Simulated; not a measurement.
# Bands of 1T-ZrSe₂ monolayer along high-symmetry lines in an electric field

1T-ZrSe₂ monolayer; a = 3.755 Å in the plane. A PBE calculation by the program (a plane-wave cutoff of 420 eV and 12 × 12 × 1 k-points). The field stands at right angles to the layer. Each panel has its zero at its own valence-band top.

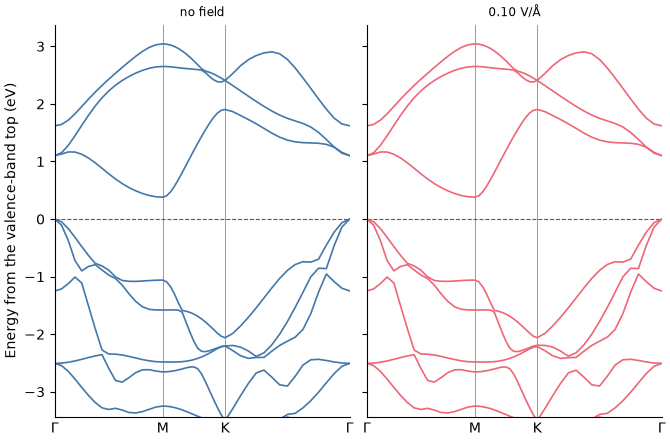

| field | gap on the path (eV) | smallest vertical gap (eV) | valence top | conduction bottom |
| --- | --- | --- | --- | --- |
| no field | 0.38 | 1.10 | Γ | M |
| 0.10 V/Å | 0.38 | 1.10 | Γ | M |

The gap on this path changes by less than 0.01 eV. Gaps from PBE tend to fall short of measured ones, often by a third or more. Spin–orbit coupling isn't included.

Run times and hardware (PBE-D3(BJ), ZrSe2, 3 atoms, k-mesh 12×12×1, cutoff 420 eV), all on 2 threads of Arm Neoverse V1, shared host:

| run | wall time |
| --- | --- |
| SCF, bands and DOS | 15 s |
| SCF and bands | 15 s |
